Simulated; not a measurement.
GaNH3ClO: molecular dynamics (part 1 of 2)

GaNH3ClO, computed with RKS PBE0/def2-SVP.

It belongs to a series of runs on one base structure; here: dynamics from the start.

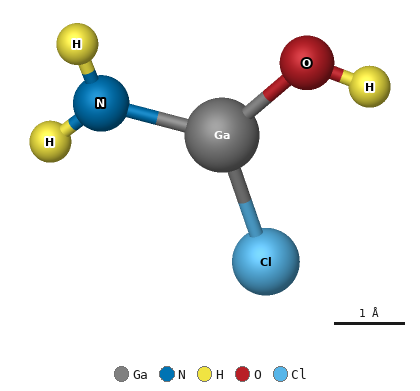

**Figure 1.** The input geometry (ball-and-stick view, seen at a tilt). Sticks mark near contacts.

## Input
```yaml
crystal:
  periodic: [false, false, false]
  atoms:
    - { symbol: Ga, position_ang: [0.07948, -0.174646, 0.156056] }
    - { symbol: "N", position_ang: [-0.044542, 0.033566, 1.929636] }
    - { symbol: H, position_ang: [-0.922377, 0.155179, 2.416] }
    - { symbol: H, position_ang: [0.761082, 0.075517, 2.539637] }
    - { symbol: O, position_ang: [1.66358, -0.354504, -0.621542] }
    - { symbol: H, position_ang: [1.614672, -0.467913, -1.576079] }
    - { symbol: Cl, position_ang: [-1.691596, -0.2191, -1.058608] }
basis:
  gaussian: { orbitals: def2-SVP }
hamiltonian:
  xc: pbe0
md:
  timestep: 1.0
  n_steps: 150
  ensemble: nvt_langevin
  temperature: 2000.0
  initial_velocities: maxwell_boltzmann
  seed: 3185
  friction: 0.001
  temperature_schedule:
    - { n_steps: 37, end_temperature: 2000.0 }
    - { n_steps: 113, end_temperature: 4000.0 }
```

Machine: 1 thread of Intel Xeon @ 2.50GHz (Skylake/Cascade Lake), 32 GiB of memory available, shared host.

Launched with:
```bash
dft run input.yaml --threads 1 --pin off --max-ram 2048MiB --backend cpu --events-out ev --progress --plain --runs-dir out
```

## Output
```
Engine: dft, x86_64-unknown-linux-gnu
Functional definition: PBE0
  parameter a = 0.25
  parameter kappa = 0.804
  parameter beta = 0.06672455060314922
  exchange = (1 - a)*pbe_x(kappa = kappa, mu = beta*pi^2/3) + a*exact_x
  correlation = pbe_c(beta = beta)
964 factors; integrals over basis functions are off by at most 3.3e-4 eV
mean field evaluation 1: about -68451.3089 eV, gradient 7.3e1 eV
mean field evaluation 2: about -68429.9887 eV, gradient 1.2e2 eV
mean field evaluation 4: about -68461.1565 eV, gradient 5.9e0 eV
mean field evaluation 8: about -68461.2435 eV, gradient 2.7e-1 eV
mean field evaluation 16: about -68461.2437 eV, gradient 2.6e-5 eV
mean field -68461.24368771 eV, -2515.9043008256 hartree, gradient 2.6e-5 eV, S^2 0.000000; 0 other end points of the search recorded, 0 dependent functions left out
the calculation of the forces begins
reference -68461.24371370 eV, -2515.9043017810 hartree; 33, 33 occupied and 60, 60 virtual orbitals, 964 factors
md step     0: t =     0.00 fs  T =  1714.3 K (target 2000.0 K)  F+E_penalty+E_count = -68461.24368771 eV  E_kin = 1.551120 eV  (27 SCF iters)
these checks for a lower state are left out or cut short: starts, cluster_reference, orbital_swaps, neighbouring_geometries, increment
964 factors; integrals over basis functions are off by at most 3.6e-4 eV
mean field -68461.21466291 eV, -2515.9032341841 hartree, gradient 8.9e-5 eV, S^2 0.000000; 0 other end points of the search recorded, 0 dependent functions left out
the calculation of the forces begins
reference -68461.21468902 eV, -2515.9032351434 hartree; 33, 33 occupied and 60, 60 virtual orbitals, 964 factors
md step     1: t =     1.00 fs  T =  1648.9 K (target 2000.0 K)  F+E_penalty+E_count = -68461.21466291 eV  E_kin = 1.491981 eV  (27 SCF iters)
[... from here on the SCF iterations and repeated set-up lines of each step are left out, up to the last step ...]
md step     2: t =     2.00 fs  T =  1526.6 K (target 2000.0 K)  F+E_penalty+E_count = -68461.16756599 eV  E_kin = 1.381307 eV  (30 SCF iters)
md step     3: t =     3.00 fs  T =  1480.8 K (target 2000.0 K)  F+E_penalty+E_count = -68461.12324890 eV  E_kin = 1.339815 eV  (30 SCF iters)
md step     4: t =     4.00 fs  T =  1441.3 K (target 2000.0 K)  F+E_penalty+E_count = -68461.06445478 eV  E_kin = 1.304150 eV  (30 SCF iters)
md step     5: t =     5.00 fs  T =  1354.0 K (target 2000.0 K)  F+E_penalty+E_count = -68460.98963674 eV  E_kin = 1.225124 eV  (31 SCF iters)
md step     6: t =     6.00 fs  T =  1317.1 K (target 2000.0 K)  F+E_penalty+E_count = -68460.91054730 eV  E_kin = 1.191765 eV  (30 SCF iters)
md step     7: t =     7.00 fs  T =  1268.4 K (target 2000.0 K)  F+E_penalty+E_count = -68460.85464137 eV  E_kin = 1.147684 eV  (30 SCF iters)
md step     8: t =     8.00 fs  T =  1234.4 K (target 2000.0 K)  F+E_penalty+E_count = -68460.82996198 eV  E_kin = 1.116928 eV  (29 SCF iters)
md step     9: t =     9.00 fs  T =  1177.5 K (target 2000.0 K)  F+E_penalty+E_count = -68460.77600740 eV  E_kin = 1.065386 eV  (30 SCF iters)
md step    10: t =    10.00 fs  T =  1040.8 K (target 2000.0 K)  F+E_penalty+E_count = -68460.69821964 eV  E_kin = 0.941743 eV  (30 SCF iters)
md step    11: t =    11.00 fs  T =   979.6 K (target 2000.0 K)  F+E_penalty+E_count = -68460.65380619 eV  E_kin = 0.886322 eV  (27 SCF iters)
md step    12: t =    12.00 fs  T =   947.7 K (target 2000.0 K)  F+E_penalty+E_count = -68460.62888716 eV  E_kin = 0.857460 eV  (30 SCF iters)
md step    13: t =    13.00 fs  T =   856.9 K (target 2000.0 K)  F+E_penalty+E_count = -68460.60304969 eV  E_kin = 0.775321 eV  (27 SCF iters)
md step    14: t =    14.00 fs  T =   861.6 K (target 2000.0 K)  F+E_penalty+E_count = -68460.58561628 eV  E_kin = 0.779575 eV  (30 SCF iters)
md step    15: t =    15.00 fs  T =   885.7 K (target 2000.0 K)  F+E_penalty+E_count = -68460.57421961 eV  E_kin = 0.801436 eV  (30 SCF iters)
md step    16: t =    16.00 fs  T =   859.6 K (target 2000.0 K)  F+E_penalty+E_count = -68460.56885076 eV  E_kin = 0.777777 eV  (30 SCF iters)
md step    17: t =    17.00 fs  T =   871.2 K (target 2000.0 K)  F+E_penalty+E_count = -68460.58707536 eV  E_kin = 0.788318 eV  (30 SCF iters)
md step    18: t =    18.00 fs  T =   857.8 K (target 2000.0 K)  F+E_penalty+E_count = -68460.59322040 eV  E_kin = 0.776168 eV  (29 SCF iters)
md step    19: t =    19.00 fs  T =   827.4 K (target 2000.0 K)  F+E_penalty+E_count = -68460.57399810 eV  E_kin = 0.748614 eV  (31 SCF iters)
md step    20: t =    20.00 fs  T =   834.1 K (target 2000.0 K)  F+E_penalty+E_count = -68460.56906690 eV  E_kin = 0.754754 eV  (27 SCF iters)
md step    21: t =    21.00 fs  T =   853.1 K (target 2000.0 K)  F+E_penalty+E_count = -68460.56743052 eV  E_kin = 0.771939 eV  (30 SCF iters)
md step    22: t =    22.00 fs  T =   869.1 K (target 2000.0 K)  F+E_penalty+E_count = -68460.55692342 eV  E_kin = 0.786419 eV  (29 SCF iters)
md step    23: t =    23.00 fs  T =   859.0 K (target 2000.0 K)  F+E_penalty+E_count = -68460.55698913 eV  E_kin = 0.777282 eV  (30 SCF iters)
md step    24: t =    24.00 fs  T =   891.1 K (target 2000.0 K)  F+E_penalty+E_count = -68460.56848820 eV  E_kin = 0.806325 eV  (30 SCF iters)
md step    25: t =    25.00 fs  T =   939.2 K (target 2000.0 K)  F+E_penalty+E_count = -68460.58780003 eV  E_kin = 0.849823 eV  (30 SCF iters)
md step    26: t =    26.00 fs  T =   922.2 K (target 2000.0 K)  F+E_penalty+E_count = -68460.58577458 eV  E_kin = 0.834388 eV  (30 SCF iters)
md step    27: t =    27.00 fs  T =   896.8 K (target 2000.0 K)  F+E_penalty+E_count = -68460.54744744 eV  E_kin = 0.811452 eV  (30 SCF iters)
md step    28: t =    28.00 fs  T =   897.2 K (target 2000.0 K)  F+E_penalty+E_count = -68460.53699706 eV  E_kin = 0.811836 eV  (30 SCF iters)
md step    29: t =    29.00 fs  T =   892.2 K (target 2000.0 K)  F+E_penalty+E_count = -68460.53972434 eV  E_kin = 0.807276 eV  (30 SCF iters)
md step    30: t =    30.00 fs  T =   903.7 K (target 2000.0 K)  F+E_penalty+E_count = -68460.50643766 eV  E_kin = 0.817715 eV  (30 SCF iters)
md step    31: t =    31.00 fs  T =   870.4 K (target 2000.0 K)  F+E_penalty+E_count = -68460.47781688 eV  E_kin = 0.787555 eV  (30 SCF iters)
md step    32: t =    32.00 fs  T =   896.9 K (target 2000.0 K)  F+E_penalty+E_count = -68460.49226330 eV  E_kin = 0.811493 eV  (30 SCF iters)
md step    33: t =    33.00 fs  T =   878.2 K (target 2000.0 K)  F+E_penalty+E_count = -68460.53546985 eV  E_kin = 0.794582 eV  (30 SCF iters)
md step    34: t =    34.00 fs  T =   920.0 K (target 2000.0 K)  F+E_penalty+E_count = -68460.57336292 eV  E_kin = 0.832407 eV  (30 SCF iters)
md step    35: t =    35.00 fs  T =   891.0 K (target 2000.0 K)  F+E_penalty+E_count = -68460.58022835 eV  E_kin = 0.806234 eV  (30 SCF iters)
md step    36: t =    36.00 fs  T =   903.2 K (target 2000.0 K)  F+E_penalty+E_count = -68460.58885161 eV  E_kin = 0.817229 eV  (30 SCF iters)
md step    37: t =    37.00 fs  T =   953.8 K (target 2000.0 K)  F+E_penalty+E_count = -68460.61386746 eV  E_kin = 0.862982 eV  (30 SCF iters)
md step    38: t =    38.00 fs  T =   900.6 K (target 2008.8 K)  F+E_penalty+E_count = -68460.60049848 eV  E_kin = 0.814852 eV  (28 SCF iters)
md step    39: t =    39.00 fs  T =   837.2 K (target 2026.5 K)  F+E_penalty+E_count = -68460.55066840 eV  E_kin = 0.757544 eV  (31 SCF iters)
md step    40: t =    40.00 fs  T =   826.8 K (target 2044.2 K)  F+E_penalty+E_count = -68460.52404772 eV  E_kin = 0.748067 eV  (29 SCF iters)
md step    41: t =    41.00 fs  T =   876.2 K (target 2061.9 K)  F+E_penalty+E_count = -68460.55327951 eV  E_kin = 0.792802 eV  (31 SCF iters)
md step    42: t =    42.00 fs  T =   931.1 K (target 2079.6 K)  F+E_penalty+E_count = -68460.60238951 eV  E_kin = 0.842520 eV  (31 SCF iters)
md step    43: t =    43.00 fs  T =   932.6 K (target 2097.3 K)  F+E_penalty+E_count = -68460.61950760 eV  E_kin = 0.843874 eV  (31 SCF iters)
md step    44: t =    44.00 fs  T =   889.6 K (target 2115.0 K)  F+E_penalty+E_count = -68460.59964396 eV  E_kin = 0.804952 eV  (31 SCF iters)
md step    45: t =    45.00 fs  T =   887.6 K (target 2132.7 K)  F+E_penalty+E_count = -68460.57152548 eV  E_kin = 0.803073 eV  (30 SCF iters)
md step    46: t =    46.00 fs  T =   869.9 K (target 2150.4 K)  F+E_penalty+E_count = -68460.53784893 eV  E_kin = 0.787069 eV  (30 SCF iters)
md step    47: t =    47.00 fs  T =   785.3 K (target 2168.1 K)  F+E_penalty+E_count = -68460.46859127 eV  E_kin = 0.710569 eV  (30 SCF iters)
md step    48: t =    48.00 fs  T =   667.3 K (target 2185.8 K)  F+E_penalty+E_count = -68460.37774451 eV  E_kin = 0.603800 eV  (30 SCF iters)
md step    49: t =    49.00 fs  T =   612.6 K (target 2203.5 K)  F+E_penalty+E_count = -68460.32235597 eV  E_kin = 0.554322 eV  (29 SCF iters)
md step    50: t =    50.00 fs  T =   614.9 K (target 2221.2 K)  F+E_penalty+E_count = -68460.32910075 eV  E_kin = 0.556359 eV  (30 SCF iters)
md step    51: t =    51.00 fs  T =   635.0 K (target 2238.9 K)  F+E_penalty+E_count = -68460.36859604 eV  E_kin = 0.574536 eV  (31 SCF iters)
md step    52: t =    52.00 fs  T =   651.2 K (target 2256.6 K)  F+E_penalty+E_count = -68460.38553958 eV  E_kin = 0.589260 eV  (30 SCF iters)
md step    53: t =    53.00 fs  T =   683.6 K (target 2274.3 K)  F+E_penalty+E_count = -68460.38744396 eV  E_kin = 0.618513 eV  (30 SCF iters)
md step    54: t =    54.00 fs  T =   745.5 K (target 2292.0 K)  F+E_penalty+E_count = -68460.42684168 eV  E_kin = 0.674588 eV  (29 SCF iters)
md step    55: t =    55.00 fs  T =   782.3 K (target 2309.7 K)  F+E_penalty+E_count = -68460.46879740 eV  E_kin = 0.707870 eV  (30 SCF iters)
md step    56: t =    56.00 fs  T =   763.5 K (target 2327.4 K)  F+E_penalty+E_count = -68460.45176835 eV  E_kin = 0.690873 eV  (30 SCF iters)
md step    57: t =    57.00 fs  T =   704.4 K (target 2345.1 K)  F+E_penalty+E_count = -68460.39734338 eV  E_kin = 0.637328 eV  (29 SCF iters)
md step    58: t =    58.00 fs  T =   720.5 K (target 2362.8 K)  F+E_penalty+E_count = -68460.38207419 eV  E_kin = 0.651935 eV  (30 SCF iters)
md step    59: t =    59.00 fs  T =   747.3 K (target 2380.5 K)  F+E_penalty+E_count = -68460.43443518 eV  E_kin = 0.676158 eV  (30 SCF iters)
md step    60: t =    60.00 fs  T =   841.0 K (target 2398.2 K)  F+E_penalty+E_count = -68460.50439988 eV  E_kin = 0.760912 eV  (30 SCF iters)
md step    61: t =    61.00 fs  T =   950.1 K (target 2415.9 K)  F+E_penalty+E_count = -68460.54150530 eV  E_kin = 0.859682 eV  (30 SCF iters)
md step    62: t =    62.00 fs  T =   984.2 K (target 2433.6 K)  F+E_penalty+E_count = -68460.56375258 eV  E_kin = 0.890531 eV  (30 SCF iters)
md step    63: t =    63.00 fs  T =  1009.4 K (target 2451.3 K)  F+E_penalty+E_count = -68460.61082345 eV  E_kin = 0.913286 eV  (31 SCF iters)
md step    64: t =    64.00 fs  T =   977.2 K (target 2469.0 K)  F+E_penalty+E_count = -68460.63771969 eV  E_kin = 0.884188 eV  (30 SCF iters)
md step    65: t =    65.00 fs  T =   981.8 K (target 2486.7 K)  F+E_penalty+E_count = -68460.61795724 eV  E_kin = 0.888343 eV  (30 SCF iters)
md step    66: t =    66.00 fs  T =   953.3 K (target 2504.4 K)  F+E_penalty+E_count = -68460.56648563 eV  E_kin = 0.862568 eV  (30 SCF iters)
md step    67: t =    67.00 fs  T =   829.7 K (target 2522.1 K)  F+E_penalty+E_count = -68460.53131952 eV  E_kin = 0.750685 eV  (30 SCF iters)
md step    68: t =    68.00 fs  T =   759.5 K (target 2539.8 K)  F+E_penalty+E_count = -68460.53495529 eV  E_kin = 0.687227 eV  (30 SCF iters)
md step    69: t =    69.00 fs  T =   724.1 K (target 2557.5 K)  F+E_penalty+E_count = -68460.53632979 eV  E_kin = 0.655137 eV  (31 SCF iters)
md step    70: t =    70.00 fs  T =   750.6 K (target 2575.2 K)  F+E_penalty+E_count = -68460.50874860 eV  E_kin = 0.679132 eV  (30 SCF iters)
md step    71: t =    71.00 fs  T =   794.0 K (target 2592.9 K)  F+E_penalty+E_count = -68460.48799066 eV  E_kin = 0.718460 eV  (30 SCF iters)
md step    72: t =    72.00 fs  T =   853.2 K (target 2610.6 K)  F+E_penalty+E_count = -68460.51412997 eV  E_kin = 0.772004 eV  (30 SCF iters)
md step    73: t =    73.00 fs  T =   906.2 K (target 2628.3 K)  F+E_penalty+E_count = -68460.56570654 eV  E_kin = 0.819935 eV  (30 SCF iters)
md step    74: t =    74.00 fs  T =   886.7 K (target 2646.0 K)  F+E_penalty+E_count = -68460.60167724 eV  E_kin = 0.802349 eV  (30 SCF iters)
md step    75: t =    75.00 fs  T =   940.7 K (target 2663.7 K)  F+E_penalty+E_count = -68460.62072008 eV  E_kin = 0.851163 eV  (30 SCF iters)
md step    76: t =    76.00 fs  T =  1002.1 K (target 2681.4 K)  F+E_penalty+E_count = -68460.65259783 eV  E_kin = 0.906731 eV  (27 SCF iters)
md step    77: t =    77.00 fs  T =  1087.7 K (target 2699.1 K)  F+E_penalty+E_count = -68460.69851530 eV  E_kin = 0.984187 eV  (29 SCF iters)
md step    78: t =    78.00 fs  T =  1178.9 K (target 2716.8 K)  F+E_penalty+E_count = -68460.73213058 eV  E_kin = 1.066665 eV  (30 SCF iters)
md step    79: t =    79.00 fs  T =  1221.8 K (target 2734.5 K)  F+E_penalty+E_count = -68460.73387239 eV  E_kin = 1.105542 eV  (30 SCF iters)
md step    80: t =    80.00 fs  T =  1208.4 K (target 2752.2 K)  F+E_penalty+E_count = -68460.71419291 eV  E_kin = 1.093404 eV  (30 SCF iters)
md step    81: t =    81.00 fs  T =  1267.6 K (target 2769.9 K)  F+E_penalty+E_count = -68460.71119271 eV  E_kin = 1.146987 eV  (30 SCF iters)
md step    82: t =    82.00 fs  T =  1354.1 K (target 2787.6 K)  F+E_penalty+E_count = -68460.74531813 eV  E_kin = 1.225227 eV  (30 SCF iters)
md step    83: t =    83.00 fs  T =  1371.0 K (target 2805.3 K)  F+E_penalty+E_count = -68460.79018922 eV  E_kin = 1.240551 eV  (27 SCF iters)
md step    84: t =    84.00 fs  T =  1381.2 K (target 2823.0 K)  F+E_penalty+E_count = -68460.82623067 eV  E_kin = 1.249729 eV  (27 SCF iters)
md step    85: t =    85.00 fs  T =  1417.2 K (target 2840.7 K)  F+E_penalty+E_count = -68460.85941309 eV  E_kin = 1.282282 eV  (27 SCF iters)
md step    86: t =    86.00 fs  T =  1483.3 K (target 2858.4 K)  F+E_penalty+E_count = -68460.90020707 eV  E_kin = 1.342155 eV  (29 SCF iters)
md step    87: t =    87.00 fs  T =  1547.7 K (target 2876.1 K)  F+E_penalty+E_count = -68460.95312688 eV  E_kin = 1.400414 eV  (30 SCF iters)
md step    88: t =    88.00 fs  T =  1584.1 K (target 2893.8 K)  F+E_penalty+E_count = -68460.99202110 eV  E_kin = 1.433281 eV  (29 SCF iters)
md step    89: t =    89.00 fs  T =  1614.4 K (target 2911.5 K)  F+E_penalty+E_count = -68460.94575346 eV  E_kin = 1.460697 eV  (30 SCF iters)
md step    90: t =    90.00 fs  T =  1515.0 K (target 2929.2 K)  F+E_penalty+E_count = -68460.81889462 eV  E_kin = 1.370791 eV  (29 SCF iters)
md step    91: t =    91.00 fs  T =  1400.7 K (target 2946.9 K)  F+E_penalty+E_count = -68460.75837399 eV  E_kin = 1.267413 eV  (30 SCF iters)
md step    92: t =    92.00 fs  T =  1427.2 K (target 2964.6 K)  F+E_penalty+E_count = -68460.78059451 eV  E_kin = 1.291346 eV  (30 SCF iters)
md step    93: t =    93.00 fs  T =  1417.8 K (target 2982.3 K)  F+E_penalty+E_count = -68460.78380097 eV  E_kin = 1.282854 eV  (30 SCF iters)
md step    94: t =    94.00 fs  T =  1422.0 K (target 3000.0 K)  F+E_penalty+E_count = -68460.77070608 eV  E_kin = 1.286691 eV  (29 SCF iters)
md step    95: t =    95.00 fs  T =  1425.5 K (target 3017.7 K)  F+E_penalty+E_count = -68460.80384368 eV  E_kin = 1.289839 eV  (29 SCF iters)
md step    96: t =    96.00 fs  T =  1441.2 K (target 3035.4 K)  F+E_penalty+E_count = -68460.89891113 eV  E_kin = 1.304043 eV  (30 SCF iters)
md step    97: t =    97.00 fs  T =  1524.3 K (target 3053.1 K)  F+E_penalty+E_count = -68460.98044626 eV  E_kin = 1.379203 eV  (28 SCF iters)
md step    98: t =    98.00 fs  T =  1576.4 K (target 3070.8 K)  F+E_penalty+E_count = -68460.96908341 eV  E_kin = 1.426340 eV  (30 SCF iters)
md step    99: t =    99.00 fs  T =  1488.1 K (target 3088.5 K)  F+E_penalty+E_count = -68460.91490194 eV  E_kin = 1.346426 eV  (30 SCF iters)
md step   100: t =   100.00 fs  T =  1453.3 K (target 3106.2 K)  F+E_penalty+E_count = -68460.89304984 eV  E_kin = 1.314954 eV  (29 SCF iters)
md step   101: t =   101.00 fs  T =  1382.6 K (target 3123.9 K)  F+E_penalty+E_count = -68460.84426097 eV  E_kin = 1.251028 eV  (30 SCF iters)
md step   102: t =   102.00 fs  T =  1222.0 K (target 3141.6 K)  F+E_penalty+E_count = -68460.75084440 eV  E_kin = 1.105645 eV  (30 SCF iters)
md step   103: t =   103.00 fs  T =  1182.5 K (target 3159.3 K)  F+E_penalty+E_count = -68460.68721218 eV  E_kin = 1.069937 eV  (30 SCF iters)
md step   104: t =   104.00 fs  T =  1190.1 K (target 3177.0 K)  F+E_penalty+E_count = -68460.70699457 eV  E_kin = 1.076785 eV  (29 SCF iters)
md step   105: t =   105.00 fs  T =  1319.8 K (target 3194.7 K)  F+E_penalty+E_count = -68460.81273616 eV  E_kin = 1.194197 eV  (30 SCF iters)
md step   106: t =   106.00 fs  T =  1417.4 K (target 3212.4 K)  F+E_penalty+E_count = -68460.90064783 eV  E_kin = 1.282492 eV  (30 SCF iters)
md step   107: t =   107.00 fs  T =  1444.5 K (target 3230.1 K)  F+E_penalty+E_count = -68460.85018317 eV  E_kin = 1.306992 eV  (30 SCF iters)
md step   108: t =   108.00 fs  T =  1310.7 K (target 3247.8 K)  F+E_penalty+E_count = -68460.76755762 eV  E_kin = 1.185910 eV  (30 SCF iters)
md step   109: t =   109.00 fs  T =  1266.8 K (target 3265.5 K)  F+E_penalty+E_count = -68460.79235523 eV  E_kin = 1.146196 eV  (30 SCF iters)
md step   110: t =   110.00 fs  T =  1270.4 K (target 3283.2 K)  F+E_penalty+E_count = -68460.78890950 eV  E_kin = 1.149470 eV  (30 SCF iters)
md step   111: t =   111.00 fs  T =  1148.0 K (target 3300.9 K)  F+E_penalty+E_count = -68460.65596963 eV  E_kin = 1.038767 eV  (30 SCF iters)
md step   112: t =   112.00 fs  T =   972.0 K (target 3318.6 K)  F+E_penalty+E_count = -68460.49003471 eV  E_kin = 0.879475 eV  (31 SCF iters)
md step   113: t =   113.00 fs  T =   895.2 K (target 3336.3 K)  F+E_penalty+E_count = -68460.41631760 eV  E_kin = 0.809965 eV  (30 SCF iters)
md step   114: t =   114.00 fs  T =   894.9 K (target 3354.0 K)  F+E_penalty+E_count = -68460.42915985 eV  E_kin = 0.809763 eV  (30 SCF iters)
md step   115: t =   115.00 fs  T =   864.7 K (target 3371.7 K)  F+E_penalty+E_count = -68460.41087454 eV  E_kin = 0.782411 eV  (30 SCF iters)
md step   116: t =   116.00 fs  T =   819.0 K (target 3389.4 K)  F+E_penalty+E_count = -68460.33407723 eV  E_kin = 0.741017 eV  (28 SCF iters)
md step   117: t =   117.00 fs  T =   823.7 K (target 3407.1 K)  F+E_penalty+E_count = -68460.33526908 eV  E_kin = 0.745258 eV  (31 SCF iters)
md step   118: t =   118.00 fs  T =   925.9 K (target 3424.8 K)  F+E_penalty+E_count = -68460.43816781 eV  E_kin = 0.837794 eV  (30 SCF iters)
md step   119: t =   119.00 fs  T =   964.1 K (target 3442.5 K)  F+E_penalty+E_count = -68460.45461401 eV  E_kin = 0.872343 eV  (29 SCF iters)
```

The PBE0/def2-SVP dynamics run behind this (7 atoms in its input) took 13 min on one thread of Intel Xeon Platinum 8259CL (Skylake/Cascade Lake). The machine was shared, so the time is rough. The program was a development build.
